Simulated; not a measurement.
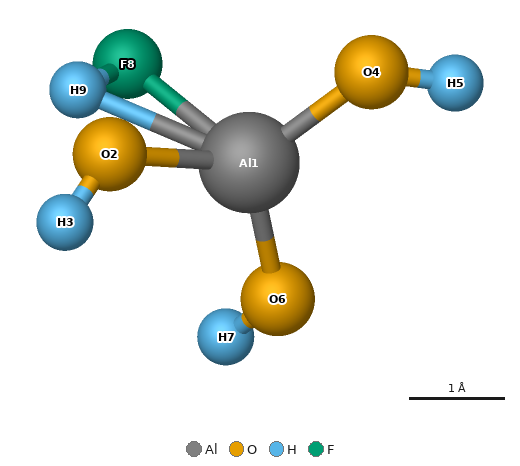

**Figure 1.** The structure as given in the input (ball-and-stick view, seen at a tilt; atoms are numbered from 1 in the order of the input). Sticks mark near contacts. Bond lengths as drawn: Al–F 1.90 Å, Al–H 1.96 Å, Al–O 1.69 to 1.80 Å, F–H 1.05 Å and H–O 0.94 to 0.95 Å.

Molecular dynamics, with input and output: AlH₄O₃F (part 1 of 5)

System: AlH₄O₃F.
Method: RHF/6-31G*.

It belongs to a series of runs on one base structure; here: dynamics from the highest image of the converged band. Figures and captions count atoms from 1; the log counts them from 0 in places.

The input:
```yaml
crystal:
  periodic: [false, false, false]
  atoms:
    - { symbol: Al, position_ang: [0.06454, -0.033948, 0.141228] }
    - { symbol: O, position_ang: [-0.054696, 0.044768, 1.933863] }
    - { symbol: H, position_ang: [-0.654807, -0.424501, 2.493136] }
    - { symbol: O, position_ang: [1.609016, -0.387297, -0.445602] }
    - { symbol: H, position_ang: [1.765221, -0.665927, -1.333799] }
    - { symbol: O, position_ang: [-1.303273, -0.521133, -0.735743] }
    - { symbol: H, position_ang: [-2.142874, -0.092829, -0.75996] }
    - { symbol: F, position_ang: [-0.094818, 1.80804, 0.598501] }
    - { symbol: H, position_ang: [-0.159112, 1.332725, 1.532774] }
basis:
  gaussian: { orbitals: "6-31G*" }
hamiltonian:
  xc: hf
md:
  timestep: 0.5
  n_steps: 200
  ensemble: nve
  temperature: 100.0
  initial_velocities: maxwell_boltzmann
  seed: 5408
```

Machine: 1 thread of Arm Neoverse V1, 24 GiB of memory available, shared host.

Run as:
```bash
dft run input.yaml --threads 1 --pin off --max-ram 2048MiB --backend cpu --events-out ev --progress --plain --runs-dir out
```

Output:
```
Engine: dft, aarch64-unknown-linux-gnu
Functional definition: HF
  exchange = exact_x
  correlation = 0
842 factors; integrals over basis functions are off by at most 7.2e-4 eV
mean field evaluation 1: about -15461.9779 eV, gradient 5.6e1 eV
mean field evaluation 2: about -15462.0212 eV, gradient 5.6e1 eV
mean field evaluation 4: about -15467.4135 eV, gradient 2.7e0 eV
mean field evaluation 8: about -15467.4412 eV, gradient 1.6e-4 eV
mean field -15467.44117701 eV, -568.4179790469 hartree, gradient 1.6e-5 eV, S^2 0.000000; 0 other end points of the search recorded, 0 dependent functions left out
the calculation of the forces begins
reference -15467.44117701 eV, -568.4179790469 hartree; 25, 25 occupied and 62, 62 virtual orbitals, 842 factors
md step     0: t =     0.00 fs  T =   100.0 K  F+E_penalty+E_count = -15467.44117701 eV  E_kin = 0.090482 eV  conserved = -15467.35069501 eV  (32 SCF iters)
these checks for a lower state are left out or cut short: starts, cluster_reference, orbital_swaps, neighbouring_geometries, increment
842 factors; integrals over basis functions are off by at most 7.1e-4 eV
mean field evaluation 16: about -15467.4380 eV, gradient 1.9e-5 eV
mean field -15467.43803181 eV, -568.4178634631 hartree, gradient 2.0e-5 eV, S^2 0.000000; 0 other end points of the search recorded, 0 dependent functions left out
the calculation of the forces begins
reference -15467.43803181 eV, -568.4178634631 hartree; 25, 25 occupied and 62, 62 virtual orbitals, 842 factors
md step     1: t =     0.50 fs  T =    96.6 K  F+E_penalty+E_count = -15467.43803181 eV  E_kin = 0.087436 eV  conserved = -15467.35059554 eV  (25 SCF iters)
[... from here on the SCF iterations and repeated set-up lines of each step are left out, up to the last step ...]
md step     2: t =     1.00 fs  T =    88.2 K  F+E_penalty+E_count = -15467.43014823 eV  E_kin = 0.079815 eV  conserved = -15467.35033274 eV  (25 SCF iters)
md step     3: t =     1.50 fs  T =    79.1 K  F+E_penalty+E_count = -15467.42159609 eV  E_kin = 0.071532 eV  conserved = -15467.35006437 eV  (26 SCF iters)
md step     4: t =     2.00 fs  T =    73.5 K  F+E_penalty+E_count = -15467.41650489 eV  E_kin = 0.066546 eV  conserved = -15467.34995848 eV  (25 SCF iters)
md step     5: t =     2.50 fs  T =    73.4 K  F+E_penalty+E_count = -15467.41650613 eV  E_kin = 0.066428 eV  conserved = -15467.35007845 eV  (25 SCF iters)
md step     6: t =     3.00 fs  T =    76.7 K  F+E_penalty+E_count = -15467.41976849 eV  E_kin = 0.069429 eV  conserved = -15467.35033953 eV  (26 SCF iters)
md step     7: t =     3.50 fs  T =    79.2 K  F+E_penalty+E_count = -15467.42227273 eV  E_kin = 0.071699 eV  conserved = -15467.35057411 eV  (25 SCF iters)
md step     8: t =     4.00 fs  T =    77.1 K  F+E_penalty+E_count = -15467.42037307 eV  E_kin = 0.069731 eV  conserved = -15467.35064257 eV  (25 SCF iters)
md step     9: t =     4.50 fs  T =    69.0 K  F+E_penalty+E_count = -15467.41296659 eV  E_kin = 0.062458 eV  conserved = -15467.35050823 eV  (25 SCF iters)
md step    10: t =     5.00 fs  T =    57.3 K  F+E_penalty+E_count = -15467.40208973 eV  E_kin = 0.051843 eV  conserved = -15467.35024668 eV  (25 SCF iters)
md step    11: t =     5.50 fs  T =    46.1 K  F+E_penalty+E_count = -15467.39175623 eV  E_kin = 0.041753 eV  conserved = -15467.35000331 eV  (25 SCF iters)
md step    12: t =     6.00 fs  T =    39.6 K  F+E_penalty+E_count = -15467.38570342 eV  E_kin = 0.035787 eV  conserved = -15467.34991656 eV  (25 SCF iters)
md step    13: t =     6.50 fs  T =    38.9 K  F+E_penalty+E_count = -15467.38526072 eV  E_kin = 0.035224 eV  conserved = -15467.35003705 eV  (25 SCF iters)
md step    14: t =     7.00 fs  T =    42.3 K  F+E_penalty+E_count = -15467.38857934 eV  E_kin = 0.038286 eV  conserved = -15467.35029344 eV  (25 SCF iters)
md step    15: t =     7.50 fs  T =    45.5 K  F+E_penalty+E_count = -15467.39173420 eV  E_kin = 0.041201 eV  conserved = -15467.35053311 eV  (25 SCF iters)
md step    16: t =     8.00 fs  T =    44.7 K  F+E_penalty+E_count = -15467.39107293 eV  E_kin = 0.040462 eV  conserved = -15467.35061140 eV  (25 SCF iters)
md step    17: t =     8.50 fs  T =    38.6 K  F+E_penalty+E_count = -15467.38544145 eV  E_kin = 0.034966 eV  conserved = -15467.35047514 eV  (25 SCF iters)
md step    18: t =     9.00 fs  T =    29.6 K  F+E_penalty+E_count = -15467.37698808 eV  E_kin = 0.026790 eV  conserved = -15467.35019835 eV  (26 SCF iters)
md step    19: t =     9.50 fs  T =    22.2 K  F+E_penalty+E_count = -15467.36999638 eV  E_kin = 0.020048 eV  conserved = -15467.34994865 eV  (25 SCF iters)
md step    20: t =    10.00 fs  T =    20.4 K  F+E_penalty+E_count = -15467.36830661 eV  E_kin = 0.018422 eV  conserved = -15467.34988510 eV  (25 SCF iters)
md step    21: t =    10.50 fs  T =    25.2 K  F+E_penalty+E_count = -15467.37289442 eV  E_kin = 0.022846 eV  conserved = -15467.35004875 eV  (25 SCF iters)
md step    22: t =    11.00 fs  T =    34.2 K  F+E_penalty+E_count = -15467.38124833 eV  E_kin = 0.030915 eV  conserved = -15467.35033367 eV  (26 SCF iters)
md step    23: t =    11.50 fs  T =    42.4 K  F+E_penalty+E_count = -15467.38897332 eV  E_kin = 0.038409 eV  conserved = -15467.35056429 eV  (25 SCF iters)
md step    24: t =    12.00 fs  T =    46.3 K  F+E_penalty+E_count = -15467.39247704 eV  E_kin = 0.041868 eV  conserved = -15467.35060953 eV  (25 SCF iters)
md step    25: t =    12.50 fs  T =    44.8 K  F+E_penalty+E_count = -15467.39101177 eV  E_kin = 0.040560 eV  conserved = -15467.35045199 eV  (33 SCF iters)
md step    26: t =    13.00 fs  T =    40.6 K  F+E_penalty+E_count = -15467.38696711 eV  E_kin = 0.036778 eV  conserved = -15467.35018908 eV  (25 SCF iters)
md step    27: t =    13.50 fs  T =    38.0 K  F+E_penalty+E_count = -15467.38437065 eV  E_kin = 0.034393 eV  conserved = -15467.34997786 eV  (25 SCF iters)
md step    28: t =    14.00 fs  T =    40.4 K  F+E_penalty+E_count = -15467.38646433 eV  E_kin = 0.036518 eV  conserved = -15467.34994625 eV  (25 SCF iters)
md step    29: t =    14.50 fs  T =    48.2 K  F+E_penalty+E_count = -15467.39373221 eV  E_kin = 0.043615 eV  conserved = -15467.35011711 eV  (26 SCF iters)
md step    30: t =    15.00 fs  T =    58.8 K  F+E_penalty+E_count = -15467.40355197 eV  E_kin = 0.053159 eV  conserved = -15467.35039309 eV  (25 SCF iters)
md step    31: t =    15.50 fs  T =    67.5 K  F+E_penalty+E_count = -15467.41169066 eV  E_kin = 0.061075 eV  conserved = -15467.35061593 eV  (25 SCF iters)
md step    32: t =    16.00 fs  T =    70.8 K  F+E_penalty+E_count = -15467.41474636 eV  E_kin = 0.064090 eV  conserved = -15467.35065672 eV  (25 SCF iters)
md step    33: t =    16.50 fs  T =    68.1 K  F+E_penalty+E_count = -15467.41213702 eV  E_kin = 0.061650 eV  conserved = -15467.35048739 eV  (25 SCF iters)
md step    34: t =    17.00 fs  T =    62.2 K  F+E_penalty+E_count = -15467.40651250 eV  E_kin = 0.056309 eV  conserved = -15467.35020365 eV  (25 SCF iters)
md step    35: t =    17.50 fs  T =    57.8 K  F+E_penalty+E_count = -15467.40225409 eV  E_kin = 0.052275 eV  conserved = -15467.34997958 eV  (26 SCF iters)
md step    36: t =    18.00 fs  T =    58.4 K  F+E_penalty+E_count = -15467.40280057 eV  E_kin = 0.052840 eV  conserved = -15467.34996043 eV  (25 SCF iters)
md step    37: t =    18.50 fs  T =    64.4 K  F+E_penalty+E_count = -15467.40844420 eV  E_kin = 0.058284 eV  conserved = -15467.35015980 eV  (25 SCF iters)
md step    38: t =    19.00 fs  T =    72.6 K  F+E_penalty+E_count = -15467.41612828 eV  E_kin = 0.065680 eV  conserved = -15467.35044856 eV  (25 SCF iters)
md step    39: t =    19.50 fs  T =    78.2 K  F+E_penalty+E_count = -15467.42140604 eV  E_kin = 0.070759 eV  conserved = -15467.35064703 eV  (25 SCF iters)
md step    40: t =    20.00 fs  T =    78.0 K  F+E_penalty+E_count = -15467.42119242 eV  E_kin = 0.070552 eV  conserved = -15467.35064020 eV  (25 SCF iters)
md step    41: t =    20.50 fs  T =    72.0 K  F+E_penalty+E_count = -15467.41555508 eV  E_kin = 0.065117 eV  conserved = -15467.35043765 eV  (25 SCF iters)
md step    42: t =    21.00 fs  T =    63.5 K  F+E_penalty+E_count = -15467.40758747 eV  E_kin = 0.057428 eV  conserved = -15467.35015977 eV  (25 SCF iters)
md step    43: t =    21.50 fs  T =    57.0 K  F+E_penalty+E_count = -15467.40155707 eV  E_kin = 0.051589 eV  conserved = -15467.34996757 eV  (25 SCF iters)
md step    44: t =    22.00 fs  T =    55.8 K  F+E_penalty+E_count = -15467.40042277 eV  E_kin = 0.050453 eV  conserved = -15467.34996990 eV  (24 SCF iters)
md step    45: t =    22.50 fs  T =    59.7 K  F+E_penalty+E_count = -15467.40415783 eV  E_kin = 0.053998 eV  conserved = -15467.35015945 eV  (27 SCF iters)
md step    46: t =    23.00 fs  T =    65.7 K  F+E_penalty+E_count = -15467.40985527 eV  E_kin = 0.059435 eV  conserved = -15467.35042038 eV  (25 SCF iters)
md step    47: t =    23.50 fs  T =    69.5 K  F+E_penalty+E_count = -15467.41350836 eV  E_kin = 0.062910 eV  conserved = -15467.35059860 eV  (25 SCF iters)
md step    48: t =    24.00 fs  T =    68.3 K  F+E_penalty+E_count = -15467.41239447 eV  E_kin = 0.061808 eV  conserved = -15467.35058683 eV  (25 SCF iters)
md step    49: t =    24.50 fs  T =    62.3 K  F+E_penalty+E_count = -15467.40673366 eV  E_kin = 0.056350 eV  conserved = -15467.35038317 eV  (25 SCF iters)
md step    50: t =    25.00 fs  T =    54.8 K  F+E_penalty+E_count = -15467.39969395 eV  E_kin = 0.049592 eV  conserved = -15467.35010169 eV  (25 SCF iters)
md step    51: t =    25.50 fs  T =    50.5 K  F+E_penalty+E_count = -15467.39561049 eV  E_kin = 0.045695 eV  conserved = -15467.34991595 eV  (25 SCF iters)
md step    52: t =    26.00 fs  T =    52.4 K  F+E_penalty+E_count = -15467.39732701 eV  E_kin = 0.047378 eV  conserved = -15467.34994869 eV  (33 SCF iters)
md step    53: t =    26.50 fs  T =    59.9 K  F+E_penalty+E_count = -15467.40433912 eV  E_kin = 0.054157 eV  conserved = -15467.35018193 eV  (25 SCF iters)
md step    54: t =    27.00 fs  T =    69.2 K  F+E_penalty+E_count = -15467.41307378 eV  E_kin = 0.062607 eV  conserved = -15467.35046691 eV  (25 SCF iters)
md step    55: t =    27.50 fs  T =    75.7 K  F+E_penalty+E_count = -15467.41914524 eV  E_kin = 0.068516 eV  conserved = -15467.35062877 eV  (25 SCF iters)
md step    56: t =    28.00 fs  T =    76.8 K  F+E_penalty+E_count = -15467.42003533 eV  E_kin = 0.069459 eV  conserved = -15467.35057601 eV  (25 SCF iters)
md step    57: t =    28.50 fs  T =    73.1 K  F+E_penalty+E_count = -15467.41652068 eV  E_kin = 0.066174 eV  conserved = -15467.35034634 eV  (25 SCF iters)
md step    58: t =    29.00 fs  T =    68.6 K  F+E_penalty+E_count = -15467.41211365 eV  E_kin = 0.062037 eV  conserved = -15467.35007710 eV  (25 SCF iters)
md step    59: t =    29.50 fs  T =    67.4 K  F+E_penalty+E_count = -15467.41094700 eV  E_kin = 0.061020 eV  conserved = -15467.34992651 eV  (25 SCF iters)
md step    60: t =    30.00 fs  T =    72.2 K  F+E_penalty+E_count = -15467.41533686 eV  E_kin = 0.065354 eV  conserved = -15467.34998248 eV  (25 SCF iters)
md step    61: t =    30.50 fs  T =    82.0 K  F+E_penalty+E_count = -15467.42442681 eV  E_kin = 0.074215 eV  conserved = -15467.35021209 eV  (25 SCF iters)
md step    62: t =    31.00 fs  T =    93.1 K  F+E_penalty+E_count = -15467.43468272 eV  E_kin = 0.084197 eV  conserved = -15467.35048548 eV  (25 SCF iters)
md step    63: t =    31.50 fs  T =   100.8 K  F+E_penalty+E_count = -15467.44189826 eV  E_kin = 0.091248 eV  conserved = -15467.35065005 eV  (25 SCF iters)
md step    64: t =    32.00 fs  T =   102.7 K  F+E_penalty+E_count = -15467.44355607 eV  E_kin = 0.092944 eV  conserved = -15467.35061241 eV  (25 SCF iters)
md step    65: t =    32.50 fs  T =    99.3 K  F+E_penalty+E_count = -15467.44026753 eV  E_kin = 0.089878 eV  conserved = -15467.35038962 eV  (25 SCF iters)
md step    66: t =    33.00 fs  T =    94.4 K  F+E_penalty+E_count = -15467.43548296 eV  E_kin = 0.085372 eV  conserved = -15467.35011048 eV  (25 SCF iters)
md step    67: t =    33.50 fs  T =    92.3 K  F+E_penalty+E_count = -15467.43349137 eV  E_kin = 0.083543 eV  conserved = -15467.34994820 eV  (26 SCF iters)
md step    68: t =    34.00 fs  T =    95.9 K  F+E_penalty+E_count = -15467.43677319 eV  E_kin = 0.086765 eV  conserved = -15467.35000856 eV  (25 SCF iters)
md step    69: t =    34.50 fs  T =   104.1 K  F+E_penalty+E_count = -15467.44440496 eV  E_kin = 0.094153 eV  conserved = -15467.35025202 eV  (25 SCF iters)
md step    70: t =    35.00 fs  T =   112.9 K  F+E_penalty+E_count = -15467.45265904 eV  E_kin = 0.102137 eV  conserved = -15467.35052241 eV  (25 SCF iters)
md step    71: t =    35.50 fs  T =   117.9 K  F+E_penalty+E_count = -15467.45737690 eV  E_kin = 0.106721 eV  conserved = -15467.35065546 eV  (25 SCF iters)
md step    72: t =    36.00 fs  T =   117.1 K  F+E_penalty+E_count = -15467.45649214 eV  E_kin = 0.105913 eV  conserved = -15467.35057886 eV  (25 SCF iters)
md step    73: t =    36.50 fs  T =   111.4 K  F+E_penalty+E_count = -15467.45116988 eV  E_kin = 0.100827 eV  conserved = -15467.35034335 eV  (25 SCF iters)
md step    74: t =    37.00 fs  T =   104.9 K  F+E_penalty+E_count = -15467.44503864 eV  E_kin = 0.094952 eV  conserved = -15467.35008693 eV  (25 SCF iters)
md step    75: t =    37.50 fs  T =   101.8 K  F+E_penalty+E_count = -15467.44206142 eV  E_kin = 0.092106 eV  conserved = -15467.34995563 eV  (25 SCF iters)
md step    76: t =    38.00 fs  T =   104.2 K  F+E_penalty+E_count = -15467.44427746 eV  E_kin = 0.094257 eV  conserved = -15467.35002049 eV  (26 SCF iters)
md step    77: t =    38.50 fs  T =   111.0 K  F+E_penalty+E_count = -15467.45069988 eV  E_kin = 0.100462 eV  conserved = -15467.35023792 eV  (26 SCF iters)
md step    78: t =    39.00 fs  T =   118.8 K  F+E_penalty+E_count = -15467.45797877 eV  E_kin = 0.107500 eV  conserved = -15467.35047846 eV  (25 SCF iters)
md step    79: t =    39.50 fs  T =   123.6 K  F+E_penalty+E_count = -15467.46239596 eV  E_kin = 0.111794 eV  conserved = -15467.35060161 eV  (33 SCF iters)
md step    80: t =    40.00 fs  T =   123.2 K  F+E_penalty+E_count = -15467.46204407 eV  E_kin = 0.111513 eV  conserved = -15467.35053115 eV  (25 SCF iters)
md step    81: t =    40.50 fs  T =   119.0 K  F+E_penalty+E_count = -15467.45800327 eV  E_kin = 0.107704 eV  conserved = -15467.35029968 eV  (25 SCF iters)
md step    82: t =    41.00 fs  T =   114.7 K  F+E_penalty+E_count = -15467.45381552 eV  E_kin = 0.103773 eV  conserved = -15467.35004246 eV  (25 SCF iters)
md step    83: t =    41.50 fs  T =   114.4 K  F+E_penalty+E_count = -15467.45339721 eV  E_kin = 0.103474 eV  conserved = -15467.34992344 eV  (25 SCF iters)
md step    84: t =    42.00 fs  T =   119.9 K  F+E_penalty+E_count = -15467.45854964 eV  E_kin = 0.108525 eV  conserved = -15467.35002476 eV  (25 SCF iters)
md step    85: t =    42.50 fs  T =   129.8 K  F+E_penalty+E_count = -15467.46773056 eV  E_kin = 0.117447 eV  conserved = -15467.35028317 eV  (25 SCF iters)
md step    86: t =    43.00 fs  T =   139.8 K  F+E_penalty+E_count = -15467.47701249 eV  E_kin = 0.126477 eV  conserved = -15467.35053523 eV  (25 SCF iters)
md step    87: t =    43.50 fs  T =   145.8 K  F+E_penalty+E_count = -15467.48256264 eV  E_kin = 0.131933 eV  conserved = -15467.35062968 eV  (33 SCF iters)
md step    88: t =    44.00 fs  T =   146.4 K  F+E_penalty+E_count = -15467.48296319 eV  E_kin = 0.132446 eV  conserved = -15467.35051707 eV  (33 SCF iters)
md step    89: t =    44.50 fs  T =   143.4 K  F+E_penalty+E_count = -15467.47998678 eV  E_kin = 0.129719 eV  conserved = -15467.35026813 eV  (25 SCF iters)
md step    90: t =    45.00 fs  T =   140.9 K  F+E_penalty+E_count = -15467.47750643 eV  E_kin = 0.127477 eV  conserved = -15467.35002961 eV  (25 SCF iters)
md step    91: t =    45.50 fs  T =   142.9 K  F+E_penalty+E_count = -15467.47922495 eV  E_kin = 0.129283 eV  conserved = -15467.34994200 eV  (25 SCF iters)
md step    92: t =    46.00 fs  T =   150.8 K  F+E_penalty+E_count = -15467.48650245 eV  E_kin = 0.136443 eV  conserved = -15467.35005897 eV  (25 SCF iters)
md step    93: t =    46.50 fs  T =   162.7 K  F+E_penalty+E_count = -15467.49752493 eV  E_kin = 0.147209 eV  conserved = -15467.35031564 eV  (25 SCF iters)
md step    94: t =    47.00 fs  T =   174.3 K  F+E_penalty+E_count = -15467.50830281 eV  E_kin = 0.157736 eV  conserved = -15467.35056669 eV  (33 SCF iters)
md step    95: t =    47.50 fs  T =   181.5 K  F+E_penalty+E_count = -15467.51491593 eV  E_kin = 0.164247 eV  conserved = -15467.35066892 eV  (33 SCF iters)
md step    96: t =    48.00 fs  T =   182.5 K  F+E_penalty+E_count = -15467.51573403 eV  E_kin = 0.165175 eV  conserved = -15467.35055944 eV  (33 SCF iters)
md step    97: t =    48.50 fs  T =   179.1 K  F+E_penalty+E_count = -15467.51238350 eV  E_kin = 0.162087 eV  conserved = -15467.35029636 eV  (33 SCF iters)
md step    98: t =    49.00 fs  T =   175.5 K  F+E_penalty+E_count = -15467.50883801 eV  E_kin = 0.158800 eV  conserved = -15467.35003791 eV  (25 SCF iters)
md step    99: t =    49.50 fs  T =   175.8 K  F+E_penalty+E_count = -15467.50899532 eV  E_kin = 0.159044 eV  conserved = -15467.34995149 eV  (25 SCF iters)
md step   100: t =    50.00 fs  T =   181.3 K  F+E_penalty+E_count = -15467.51414927 eV  E_kin = 0.164051 eV  conserved = -15467.35009816 eV  (25 SCF iters)
md step   101: t =    50.50 fs  T =   189.8 K  F+E_penalty+E_count = -15467.52207986 eV  E_kin = 0.171695 eV  conserved = -15467.35038515 eV  (25 SCF iters)
md step   102: t =    51.00 fs  T =   196.5 K  F+E_penalty+E_count = -15467.52845226 eV  E_kin = 0.177820 eV  conserved = -15467.35063266 eV  (33 SCF iters)
md step   103: t =    51.50 fs  T =   197.7 K  F+E_penalty+E_count = -15467.52954079 eV  E_kin = 0.178846 eV  conserved = -15467.35069448 eV  (33 SCF iters)
md step   104: t =    52.00 fs  T =   192.2 K  F+E_penalty+E_count = -15467.52446994 eV  E_kin = 0.173930 eV  conserved = -15467.35054007 eV  (33 SCF iters)
md step   105: t =    52.50 fs  T =   182.8 K  F+E_penalty+E_count = -15467.51569537 eV  E_kin = 0.165435 eV  conserved = -15467.35026071 eV  (33 SCF iters)
md step   106: t =    53.00 fs  T =   174.2 K  F+E_penalty+E_count = -15467.50759109 eV  E_kin = 0.157576 eV  conserved = -15467.35001517 eV  (25 SCF iters)
md step   107: t =    53.50 fs  T =   170.2 K  F+E_penalty+E_count = -15467.50398421 eV  E_kin = 0.154041 eV  conserved = -15467.34994303 eV  (25 SCF iters)
md step   108: t =    54.00 fs  T =   172.3 K  F+E_penalty+E_count = -15467.50599844 eV  E_kin = 0.155914 eV  conserved = -15467.35008425 eV  (25 SCF iters)
md step   109: t =    54.50 fs  T =   178.0 K  F+E_penalty+E_count = -15467.51143737 eV  E_kin = 0.161082 eV  conserved = -15467.35035497 eV  (25 SCF iters)
md step   110: t =    55.00 fs  T =   182.9 K  F+E_penalty+E_count = -15467.51607671 eV  E_kin = 0.165480 eV  conserved = -15467.35059642 eV  (33 SCF iters)
md step   111: t =    55.50 fs  T =   182.9 K  F+E_penalty+E_count = -15467.51611850 eV  E_kin = 0.165454 eV  conserved = -15467.35066478 eV  (33 SCF iters)
md step   112: t =    56.00 fs  T =   176.7 K  F+E_penalty+E_count = -15467.51042107 eV  E_kin = 0.159910 eV  conserved = -15467.35051117 eV  (33 SCF iters)
```

Timing: the run behind this (9 atoms in its input) took 4.6 min of wall time on one thread of Arm Neoverse V1. The machine was shared, and the program was a development build.
